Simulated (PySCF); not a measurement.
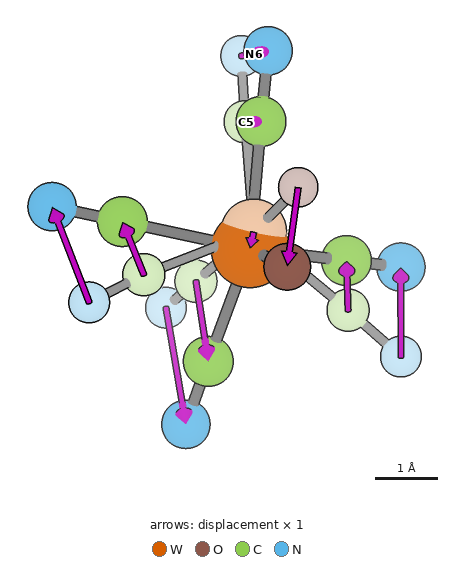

This is a relaxation of WC₄N₄O (charge −1, multiplicity 2). The starting structure is drawn faded, the final one solid; purple arrows show the displacements, at their true length. The two geometries are superimposed by the best rigid fit.

Style: ball-and-stick. Shown at a tilt.

The calculation used UKS r2SCAN, W def2-SVP with ECP60, O def2-SVP, C def2-SVP, N def2-SVP; non-relativistic Hamiltonian with scalar-relativistic core potentials; density fitting (PySCF 2.14.0). 

**Atoms of which element are displaced furthest, and by how much?**

Nitrogen: up to 2.47 Å, against 1.66 Å for carbon.

**What did the optimiser do to the structure, and how much energy did it gain?**

Over 51 geometry steps the energy falls by 40.3 kcal/mol. Largest force component: 4.5 eV/Å at the start, 0.02 eV/Å at the end. The atom that moves furthest after the best rigid fit is an N atom (2.47 Å). Largest moves by element: N 2.47 Å, C 1.66 Å, O 1.31 Å, W 0.29 Å. Near-neighbour distances that change, for instance: C–W 2.263 → 2.126 Å, C–N 1.222 → 1.172 Å, O–W 1.743 → 1.696 Å, C–W 2.080 → 2.124 Å. Bond angles that change, for instance: O–W–C 176.1° → 109.5°, C–W–C 81.2° → 141.7°, C–W–C 115.2° → 83.7°. The run took 8.8 min on 4 threads of Intel(R) Xeon(R) 6975P-C (Granite Rapids), on a shared host, peak memory 2.1 GiB.

Limits of the set-up: the basis has no diffuse functions, which an anion needs.
